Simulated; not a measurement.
**LaIr$_{2}$Si$_{2}$: single-point calculation**

The run: single-point calculation of LaIr$_{2}$Si$_{2}$ (I4/mmm, 5 atoms in the cell). Method and program: DFT, r2SCAN, plane waves, PAW.

The structure was built on a prototype by a generator; it need not be a known phase.

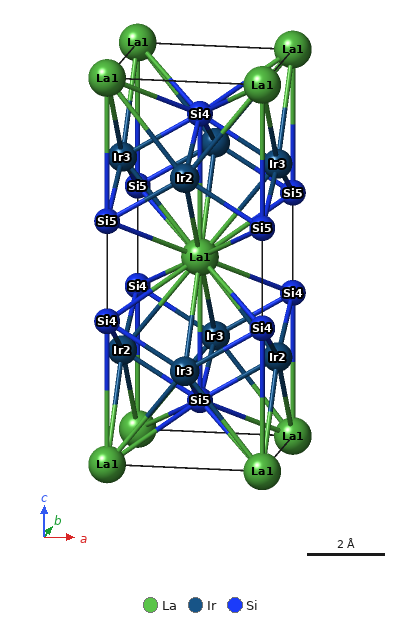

Fig. 1: The structure (ball-and-stick view of the cell 2 times as large as that of the calculation, set on its symmetry axes, seen slightly off an axis; atoms are numbered from 1 in the order of the input).

Input
```yaml
crystal:
  lattice:
    - [-2.063944351, 2.063944351, 5.1810932205]
    - [2.063944351, -2.063944351, 5.1810932205]
    - [2.063944351, 2.063944351, -5.1810932205]
  atoms:
    - { symbol: La, position: [0.0, 0.0, 0.0] }
    - { symbol: Ir, position: [0.75, 0.25, 0.5] }
    - { symbol: Ir, position: [0.25, 0.75, 0.5] }
    - { symbol: Si, position: [0.370412853, 0.370412853, 0.0] }
    - { symbol: Si, position: [0.629587147, 0.629587147, 0.0] }
basis:
  ecutwfc: 500
  ecutrho_ratio: 4
kpoints:
  mp_grid: { grid: [10, 10, 10], kspacing: 0.3 }
hamiltonian:
  xc: r2scan
scf:
  occupations: { method: gaussian, width: 0.05 }
  max_iter: 75
output:
  forces: true
  stress: true
```

Launch command:
```bash
dft run input.yaml --threads 4 --pin off --max-ram 8192MiB --backend cpu --events-out ev --progress --plain --runs-dir out
```

Output
```
Error: invalid value for `kpoints.mp_grid.kspacing`: mutually exclusive with `grid` — set one or the other
```

Outcome

```csv
quantity,value
outcome,refused by the program
space group (tolerance 0.01 Å),I4/mmm (139)
hardware,"4 threads of Arm Neoverse V2, 24 GiB of memory available, shared host"
```

What went wrong

A setting was made wrong on purpose: a mesh with a zero or a mesh and a spacing (`kpoints.mp_grid.kspacing`). The program refused the input: “invalid value for `kpoints.mp_grid.kspacing`: mutually exclusive with `grid` — set one or the other”

Timing: the run behind this (5 atoms in its input) lasted 0.14 s of wall time on 4 threads of Arm Neoverse V2. The machine was shared with other jobs. The program was a development build.
